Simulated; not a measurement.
## Nudged elastic band of ZrNH4Cl3

ZrNH4Cl3, computed with RHF/def2-SVP.

One setting was made poor on purpose. It belongs to a series of runs on one base structure; here: band between the two ends.

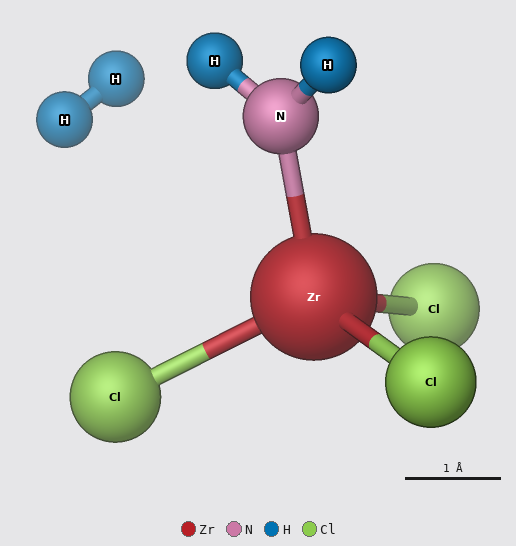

The input geometry (ball-and-stick view, seen at a tilt). Sticks mark near contacts. Bond lengths as drawn: Cl–Zr 2.37 to 2.38 Å, H–H 0.75 Å, H–N 1.01 Å and N–Zr 2.00 Å.

The input
```yaml
crystal:
  periodic: [false, false, false]
  atoms:
    - { symbol: Zr, position_ang: [-0.277768, 0.383386, 0.035251] }
    - { symbol: "N", position_ang: [-0.241829, 0.336426, 2.02965] }
    - { symbol: H, position_ang: [-0.863526, 0.844039, 2.638217] }
    - { symbol: H, position_ang: [0.392223, -0.208049, 2.592206] }
    - { symbol: Cl, position_ang: [1.970742, 0.378058, -0.731316] }
    - { symbol: Cl, position_ang: [-1.49035, 2.330279, -0.565574] }
    - { symbol: Cl, position_ang: [-1.379186, -1.558906, -0.788721] }
    - { symbol: H, position_ang: [2.228408, -2.562661, 1.583377] }
    - { symbol: H, position_ang: [1.642884, -2.947872, 1.842109] }
basis:
  gaussian: { orbitals: def2-SVP }
hamiltonian:
  xc: hf
neb:
  order_check: false
  images: 9
  f_tol: 0.05
  max_iterations: 60
  initial_path: linear
  final_atoms:
    - { symbol: Zr, position_ang: [0.52827869, -0.14043665, -0.04267008] }
    - { symbol: "N", position_ang: [-0.18012, -0.57972485, 2.23875611] }
    - { symbol: H, position_ang: [-1.15878718, -0.38056391, 2.38226856] }
    - { symbol: H, position_ang: [0.33830436, -0.01847877, 2.89714413] }
    - { symbol: Cl, position_ang: [1.68622682, 0.13208955, -2.10347293] }
    - { symbol: Cl, position_ang: [-0.14011002, 2.09991227, 0.50010739] }
    - { symbol: Cl, position_ang: [-1.08992175, -1.83975092, -0.54735786] }
    - { symbol: H, position_ang: [2.03001945, -0.7328065, 0.82138679] }
    - { symbol: H, position_ang: [-0.03229236, -1.54554021, 2.48903689] }
```

Launch command:
```bash
dft run input.yaml --threads 2 --pin off --max-ram 3072MiB --backend cpu --events-out ev --progress --plain --runs-dir out
```

What the program printed
```
Engine: dft, x86_64-unknown-linux-gnu
Functional definition: HF
  exchange = exact_x
  correlation = 0
1239 factors; integrals over basis functions are off by at most 2.3e-4 eV
mean field evaluation 1: about -40311.5656 eV, gradient 4.2e1 eV
mean field evaluation 2: about -40311.6615 eV, gradient 4.2e1 eV
mean field evaluation 4: about -40316.2070 eV, gradient 2.8e0 eV
mean field evaluation 8: about -40316.2547 eV, gradient 2.1e-1 eV
mean field -40316.25489587 eV, -1481.5950400840 hartree, gradient 6.7e-5 eV, S^2 0.000000; 0 other end points of the search recorded, 0 dependent functions left out
the calculation of the forces begins
reference -40316.25489587 eV, -1481.5950400840 hartree; 37, 37 occupied and 82, 82 virtual orbitals, 1239 factors
1241 factors; integrals over basis functions are off by at most 1.2e-3 eV
mean field evaluation 16: about -40316.4965 eV, gradient 3.1e0 eV
mean field -40316.55416900 eV, -1481.6060381688 hartree, gradient 4.7e-5 eV, S^2 0.000000; 0 other end points of the search recorded, 0 dependent functions left out
[... from here on the field's lines of each further geometry are left out, up to the last ...]
NEB iter   1: max|band force component| = 1.338e1 eV/Å  barrier→ = 7.3823 eV  barrier← = 7.6816 eV  Δτ_max = 0.2000 Å  (438 SCF iters)
NEB iter   2: max|band force component| = 7.711e0 eV/Å  barrier→ = 4.6031 eV  barrier← = 4.9024 eV  Δτ_max = 0.2000 Å  (337 SCF iters)
NEB iter   3: max|band force component| = 1.036e1 eV/Å  barrier→ = 3.5034 eV  barrier← = 3.8027 eV  Δτ_max = 0.1017 Å  (328 SCF iters)
NEB iter   4: max|band force component| = 3.887e0 eV/Å  barrier→ = 2.9879 eV  barrier← = 3.2872 eV  Δτ_max = 0.2000 Å  (339 SCF iters)
NEB iter   5: max|band force component| = 4.389e0 eV/Å  barrier→ = 2.1013 eV  barrier← = 2.4006 eV  Δτ_max = 0.1009 Å  (340 SCF iters)
NEB iter   6: max|band force component| = 1.822e0 eV/Å  barrier→ = 1.8608 eV  barrier← = 2.1601 eV  Δτ_max = 0.2000 Å  (336 SCF iters)
NEB iter   7: max|band force component| = 1.894e0 eV/Å  barrier→ = 1.6525 eV  barrier← = 1.9518 eV  Δτ_max = 0.1007 Å  (327 SCF iters)
NEB iter   8: max|band force component| = 6.387e-1 eV/Å  barrier→ = 1.5188 eV  barrier← = 1.8181 eV  Δτ_max = 0.1645 Å  (340 SCF iters)
NEB iter   9: max|band force component| = 8.648e-1 eV/Å  barrier→ = 1.4163 eV  barrier← = 1.7156 eV  CI = image 6  Δτ_max = 0.2000 Å  (338 SCF iters)
NEB iter  10: max|band force component| = 7.681e-1 eV/Å  barrier→ = 1.6913 eV  barrier← = 1.9905 eV  CI = image 6  Δτ_max = 0.0582 Å  (340 SCF iters)
NEB iter  11: max|band force component| = 5.142e-1 eV/Å  barrier→ = 1.6463 eV  barrier← = 1.9456 eV  CI = image 6  Δτ_max = 0.0908 Å  (345 SCF iters)
NEB iter  12: max|band force component| = 4.337e-1 eV/Å  barrier→ = 1.6376 eV  barrier← = 1.9369 eV  CI = image 6  Δτ_max = 0.0638 Å  (337 SCF iters)
NEB iter  13: max|band force component| = 1.482e-1 eV/Å  barrier→ = 1.6330 eV  barrier← = 1.9323 eV  CI = image 6  Δτ_max = 0.0716 Å  (326 SCF iters)
NEB iter  14: max|band force component| = 4.646e-1 eV/Å  barrier→ = 1.6274 eV  barrier← = 1.9267 eV  CI = image 6  Δτ_max = 0.0359 Å  (334 SCF iters)
NEB iter  15: max|band force component| = 1.082e-1 eV/Å  barrier→ = 1.6244 eV  barrier← = 1.9236 eV  CI = image 6  Δτ_max = 0.0645 Å  (319 SCF iters)
NEB iter  16: max|band force component| = 9.926e-2 eV/Å  barrier→ = 1.6217 eV  barrier← = 1.9210 eV  CI = image 6  Δτ_max = 0.0713 Å  (334 SCF iters)
NEB iter  17: max|band force component| = 1.129e-1 eV/Å  barrier→ = 1.6181 eV  barrier← = 1.9173 eV  CI = image 6  Δτ_max = 0.0358 Å  (336 SCF iters)
NEB iter  18: max|band force component| = 1.129e-1 eV/Å  barrier→ = 1.6151 eV  barrier← = 1.9144 eV  CI = image 6  Δτ_max = 0.0179 Å  (329 SCF iters)
NEB iter  19: max|band force component| = 8.264e-2 eV/Å  barrier→ = 1.6139 eV  barrier← = 1.9131 eV  CI = image 6  Δτ_max = 0.0179 Å  (289 SCF iters)
NEB iter  20: max|band force component| = 5.393e-2 eV/Å  barrier→ = 1.6124 eV  barrier← = 1.9116 eV  CI = image 6  Δτ_max = 0.0179 Å  (270 SCF iters)
NEB iter  21: max|band force component| = 5.765e-2 eV/Å  barrier→ = 1.6110 eV  barrier← = 1.9103 eV  CI = image 6  Δτ_max = 0.0179 Å  (270 SCF iters)
NEB iter  22: max|band force component| = 5.772e-2 eV/Å  barrier→ = 1.6095 eV  barrier← = 1.9088 eV  CI = image 6  Δτ_max = 0.0179 Å  (267 SCF iters)
NEB iter  23: max|band force component| = 7.241e-2 eV/Å  barrier→ = 1.6080 eV  barrier← = 1.9073 eV  CI = image 6  Δτ_max = 0.0090 Å  (257 SCF iters)
NEB iter  24: max|band force component| = 7.190e-2 eV/Å  barrier→ = 1.6073 eV  barrier← = 1.9066 eV  CI = image 6  Δτ_max = 0.0090 Å  (254 SCF iters)
NEB iter  25: max|band force component| = 6.373e-2 eV/Å  barrier→ = 1.6065 eV  barrier← = 1.9058 eV  CI = image 6  Δτ_max = 0.0090 Å  (253 SCF iters)
NEB iter  26: max|band force component| = 5.951e-2 eV/Å  barrier→ = 1.6058 eV  barrier← = 1.9051 eV  CI = image 6  Δτ_max = 0.0090 Å  (252 SCF iters)
NEB iter  27: max|band force component| = 5.978e-2 eV/Å  barrier→ = 1.6050 eV  barrier← = 1.9043 eV  CI = image 6  Δτ_max = 0.0179 Å  (253 SCF iters)
NEB iter  28: max|band force component| = 5.990e-2 eV/Å  barrier→ = 1.6035 eV  barrier← = 1.9028 eV  CI = image 6  Δτ_max = 0.0359 Å  (260 SCF iters)
NEB iter  29: max|band force component| = 1.386e-1 eV/Å  barrier→ = 1.6005 eV  barrier← = 1.8998 eV  CI = image 6  Δτ_max = 0.0179 Å  (325 SCF iters)
NEB iter  30: max|band force component| = 9.156e-2 eV/Å  barrier→ = 1.5989 eV  barrier← = 1.8982 eV  CI = image 6  Δτ_max = 0.0179 Å  (299 SCF iters)
NEB iter  31: max|band force component| = 7.635e-2 eV/Å  barrier→ = 1.5974 eV  barrier← = 1.8967 eV  CI = image 6  Δτ_max = 0.0179 Å  (270 SCF iters)
NEB iter  32: max|band force component| = 5.246e-2 eV/Å  barrier→ = 1.5958 eV  barrier← = 1.8951 eV  CI = image 6  Δτ_max = 0.0179 Å  (290 SCF iters)
the calculation of the forces begins
reference -40316.48726079 eV, -1481.6035793376 hartree; 37, 37 occupied and 82, 82 virtual orbitals, 1241 factors
1239 factors; integrals over basis functions are off by at most 1.0e-3 eV
mean field evaluation 2464: about -40314.6606 eV, gradient 1.1e-4 eV
mean field -40314.66057990 eV, -1481.5364500528 hartree, gradient 3.2e-5 eV, S^2 0.000000; 1 other end points of the search recorded, 0 dependent functions left out
the calculation of the forces begins
reference -40314.66057990 eV, -1481.5364500528 hartree; 37, 37 occupied and 82, 82 virtual orbitals, 1239 factors
NEB iter  33: max|band force component| = 4.853e-2 eV/Å  barrier→ = 1.5943 eV  barrier← = 1.8936 eV  CI = image 6  Δτ_max = 0.0000 Å  (622 SCF iters)
```

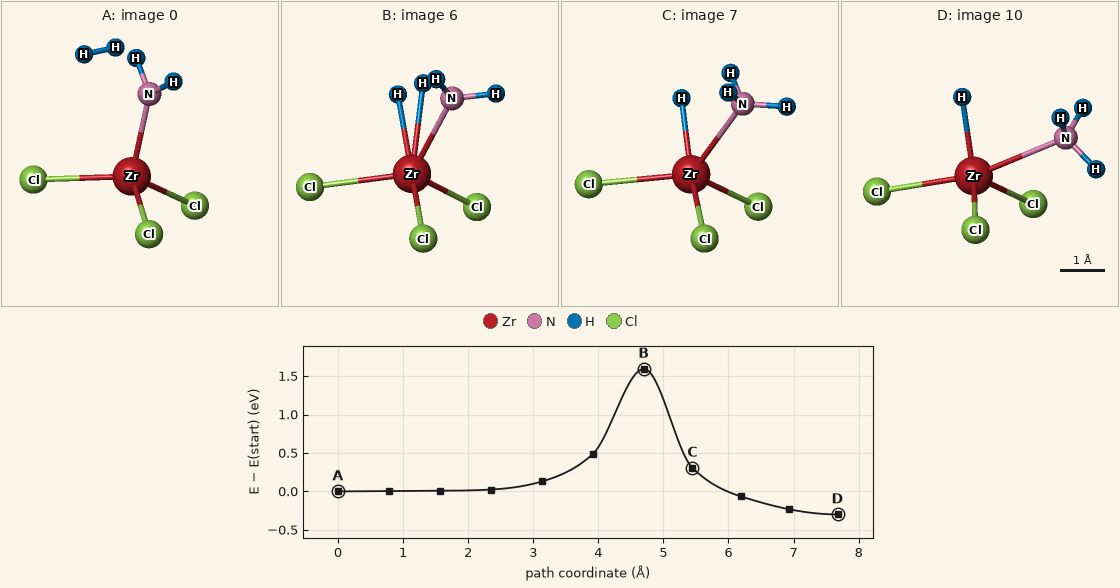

Images of the last band (counted from 0; ball-and-stick, seen at a tilt) above the energy along the path; the line is a cubic interpolation that uses the forces. The highest image is number 6, 1.594 eV above the start and 1.894 eV above the end (the climbing image); the end lies 0.299 eV below the start. The path is 7.68 Å long. The band converged in 33 iterations.

```
Total energy: -40314.66057990 eV, -1481.5364500528 hartree
Atom 0 at     0.370788    -0.160627     0.109304 Å, force     0.002740     0.008874     0.019276 eV/Å
Atom 1 at    -0.262157    -0.274293     2.183526 Å, force     0.041986     0.042000    -0.021977 eV/Å
Atom 2 at    -1.192160    -0.590956     2.410941 Å, force     0.000981    -0.007713     0.005487 eV/Å
Atom 3 at     0.050693     0.363984     2.897548 Å, force     0.002601     0.007361     0.005427 eV/Å
Atom 4 at     2.592711     0.232860    -0.647083 Å, force    -0.010552     0.006319     0.021242 eV/Å
Atom 5 at    -0.543767     2.010128    -0.315956 Å, force    -0.014577    -0.001328    -0.007553 eV/Å
Atom 6 at    -0.949059    -1.687482    -1.112860 Å, force     0.001794    -0.008920    -0.011398 eV/Å
Atom 7 at     1.269040    -1.662651     1.226916 Å, force    -0.007506    -0.015472    -0.001032 eV/Å
Atom 8 at     0.645510    -1.236264     1.882863 Å, force    -0.017467    -0.031121    -0.009472 eV/Å
Dipole moment:    -0.232075    -0.195959     0.876138 e Å
this run last wrote the band of iteration 33 to [file]
```

The last band as extended XYZ (Å, eV, eV/Å)
```
9
Properties=species:S:1:pos:R:3:forces:R:3 image=0 energy=-40316.25490
Zr   -0.2778    0.3834    0.0353   -0.0051   0.0019   0.0023
N    -0.2418    0.3364    2.0297    0.0042  -0.0037   0.0025
H    -0.8635    0.8440    2.6382    0.0000   0.0040   0.0000
H     0.3922   -0.2080    2.5922   -0.0045  -0.0004  -0.0025
Cl    1.9707    0.3781   -0.7313    0.0000  -0.0004  -0.0013
Cl   -1.4904    2.3303   -0.5656    0.0034  -0.0024   0.0008
Cl   -1.3792   -1.5589   -0.7887    0.0014  -0.0006  -0.0012
H     2.2284   -2.5627    1.5834    0.0000   0.0016  -0.0001
H     1.6429   -2.9479    1.8421    0.0007   0.0001  -0.0004
9
Properties=species:S:1:pos:R:3:forces:R:3 image=1 energy=-40316.25063
Zr   -0.2748    0.3954    0.0011    0.0007  -0.0001  -0.0012
N    -0.3269    0.3252    1.9944   -0.0029   0.0007   0.0030
H    -1.1505    0.4094    2.5684    0.0002   0.0047  -0.0002
H     0.4732    0.1910    2.5916    0.0007  -0.0039  -0.0017
Cl    2.0129    0.2721   -0.6105   -0.0001   0.0001   0.0006
Cl   -1.3084    2.4142   -0.7093   -0.0009  -0.0003   0.0000
Cl   -1.5373   -1.4217   -0.8710    0.0004  -0.0001  -0.0004
H     2.3054   -2.6485    1.6095   -0.0001  -0.0002   0.0011
H     1.7880   -2.9424    2.0610    0.0020  -0.0009  -0.0013
9
Properties=species:S:1:pos:R:3:forces:R:3 image=2 energy=-40316.24721
Zr   -0.2168    0.3784   -0.0040   -0.0035  -0.0004   0.0001
N    -0.3727    0.3092    1.9841    0.0080   0.0063   0.0303
H    -1.1229   -0.1192    2.5023   -0.0070  -0.0012  -0.0153
H     0.2848    0.7050    2.6372   -0.0011   0.0004  -0.0152
Cl    2.0948    0.3055   -0.5416   -0.0001   0.0004   0.0009
Cl   -1.1307    2.4264   -0.7996   -0.0002   0.0002  -0.0014
Cl   -1.4730   -1.4433   -0.8584   -0.0011   0.0007   0.0002
H     2.2173   -2.7149    1.5967   -0.0011  -0.0011   0.0051
H     1.7008   -2.8524    2.1184    0.0062  -0.0052  -0.0046
9
Properties=species:S:1:pos:R:3:forces:R:3 image=3 energy=-40316.23078
Zr   -0.0890    0.3045    0.0392   -0.0066   0.0100  -0.0050
N    -0.3471    0.2292    2.0183    0.0059   0.0124  -0.0188
H    -1.0165   -0.3546    2.4936    0.0015   0.0074   0.0053
H     0.1578    0.7699    2.7020   -0.0081   0.0000   0.0016
Cl    2.2408    0.3349   -0.4300   -0.0058   0.0084   0.0038
Cl   -1.0199    2.3303   -0.7868   -0.0104   0.0082  -0.0048
Cl   -1.2305   -1.5688   -0.8612   -0.0028   0.0062  -0.0025
H     1.8753   -2.6181    1.4534    0.0145  -0.0245   0.0092
H     1.4106   -2.4327    2.0068    0.0117  -0.0281   0.0112
9
Properties=species:S:1:pos:R:3:forces:R:3 image=4 energy=-40316.12572
Zr    0.0499    0.1742    0.1083   -0.0420   0.0590  -0.0256
N    -0.3542    0.1136    2.0695    0.0145   0.0505  -0.0339
H    -1.0970   -0.4355    2.4730    0.0053   0.0109   0.0029
H     0.1081    0.6205    2.8067   -0.0067   0.0308  -0.0173
Cl    2.3811    0.2482   -0.3769   -0.0258   0.0308   0.0690
Cl   -0.8225    2.2220   -0.7063   -0.0527   0.0484  -0.0550
Cl   -1.0861   -1.6483   -0.9029   -0.0131   0.0244   0.0115
H     1.6170   -2.2901    1.3126    0.0535  -0.1214   0.0290
H     1.1852   -2.0100    1.8511    0.0669  -0.1334   0.0193
9
Properties=species:S:1:pos:R:3:forces:R:3 image=5 energy=-40315.76670
Zr    0.2017    0.0031    0.1764   -0.1673   0.1930   0.0765
N    -0.3653   -0.0146    2.1191   -0.1464   0.2361  -0.0937
H    -1.1843   -0.5064    2.4429    0.0015   0.0618   0.0113
H     0.0504    0.4677    2.8975   -0.0249   0.0812   0.0244
Cl    2.4979    0.1761   -0.5005   -0.0777  -0.0057   0.2127
Cl   -0.6214    2.1051   -0.5198   -0.0825   0.1189  -0.1849
Cl   -0.9876   -1.6876   -0.9959   -0.0023   0.0277   0.0842
H     1.4204   -1.9250    1.2473    0.1590  -0.2885   0.0053
H     0.9699   -1.6237    1.7681    0.3406  -0.4245  -0.1357
9
Properties=species:S:1:pos:R:3:forces:R:3 image=6 energy=-40314.66058
Zr    0.3708   -0.1606    0.1093    0.0027   0.0089   0.0193
N    -0.2622   -0.2743    2.1835    0.0420   0.0420  -0.0220
H    -1.1922   -0.5910    2.4109    0.0010  -0.0077   0.0055
H     0.0507    0.3640    2.8975    0.0026   0.0074   0.0054
Cl    2.5927    0.2329   -0.6471   -0.0106   0.0063   0.0212
Cl   -0.5438    2.0101   -0.3160   -0.0146  -0.0013  -0.0076
Cl   -0.9491   -1.6875   -1.1129    0.0018  -0.0089  -0.0114
H     1.2690   -1.6627    1.2269   -0.0075  -0.0155  -0.0010
H     0.6455   -1.2363    1.8829   -0.0175  -0.0311  -0.0095
9
Properties=species:S:1:pos:R:3:forces:R:3 image=7 energy=-40315.94786
Zr    0.5315   -0.2415   -0.0110    0.1908  -0.1278  -0.1691
N    -0.2736   -0.3727    2.1966    0.0171  -0.0793   0.0235
H    -1.2391   -0.6282    2.3397   -0.0186   0.0411  -0.0346
H    -0.0452    0.3595    2.8517   -0.0203   0.0503  -0.0627
Cl    2.6892    0.3738   -0.7618    0.0959   0.0737  -0.2352
Cl   -0.5568    1.9435   -0.1042    0.0234  -0.0891   0.2590
Cl   -0.8520   -1.7129   -1.2422    0.0000  -0.0403  -0.0980
H     1.4017   -1.5556    1.0078    0.1193   0.0806  -0.3183
H     0.3259   -1.1711    2.3585   -0.4077   0.0908   0.6356
9
Properties=species:S:1:pos:R:3:forces:R:3 image=8 energy=-40316.31960
Zr    0.6589   -0.2436   -0.0015    0.0362  -0.0093   0.0048
N    -0.3780   -0.4787    2.1609    0.0148  -0.0108  -0.0155
H    -1.3818   -0.5771    2.1611   -0.0545   0.0243  -0.0382
H    -0.1690    0.3156    2.7487   -0.0236  -0.0020  -0.0450
Cl    2.6904    0.4288   -1.0335   -0.0210  -0.0013  -0.1513
Cl   -0.4239    1.9283    0.2084    0.0538  -0.0070   0.1139
Cl   -0.6959   -1.7253   -1.2684    0.0237  -0.0165   0.0127
H     1.6568   -1.3622    1.0617    0.0954   0.0717   0.0129
H     0.0240   -1.2912    2.5978   -0.1249  -0.0492   0.1057
9
Properties=species:S:1:pos:R:3:forces:R:3 image=9 energy=-40316.48726
Zr    0.7618   -0.1755    0.0568    0.0146   0.0150   0.0135
N    -0.4973   -0.5748    2.0918   -0.0060  -0.0060  -0.0258
H    -1.4991   -0.5879    1.9745   -0.0221   0.0007  -0.0248
H    -0.2930    0.1690    2.7430   -0.0179  -0.0277   0.0021
Cl    2.6539    0.3601   -1.2809   -0.0247  -0.0241  -0.0838
Cl   -0.1887    2.0191    0.4000    0.0517   0.0190   0.0400
Cl   -0.5947   -1.7412   -1.1243    0.0067  -0.0152   0.0458
H     1.8623   -1.0360    1.2410    0.0496   0.0784   0.0360
H    -0.2236   -1.4381    2.5334   -0.0520  -0.0400  -0.0029
9
Properties=species:S:1:pos:R:3:forces:R:3 image=10 energy=-40316.55417
Zr    0.8209   -0.0882    0.1136    0.0097   0.0021  -0.0109
N    -0.5533   -0.6465    2.0371    0.0191   0.0091  -0.0158
H    -1.5329   -0.4673    1.8744   -0.0095  -0.0030   0.0095
H    -0.2826   -0.1110    2.8477   -0.0075  -0.0004   0.0033
Cl    2.5574    0.2987   -1.4664    0.0022  -0.0037   0.0011
Cl   -0.0452    2.1144    0.5124   -0.0063  -0.0072   0.0086
Cl   -0.5107   -1.7821   -0.9439   -0.0022   0.0009   0.0042
H     1.9926   -0.7020    1.3797    0.0003   0.0007  -0.0004
H    -0.4647   -1.6212    2.2805   -0.0058   0.0015   0.0003
```

Results in brief

| quantity | value |
| --- | --- |
| outcome | converged |
| highest image above the start | 1.594 eV |
| highest image above the end | 1.894 eV |
| hardware | 2 threads of AMD EPYC (Zen 4), 64 GiB of memory available, shared host |
| wall time | 7.6 min (CPU time 14 min) |
| peak memory | 0.31 GiB |

Remarks

A deliberately poor setting: straight start. Whether the highest image is a saddle point, and of what order, was not checked.
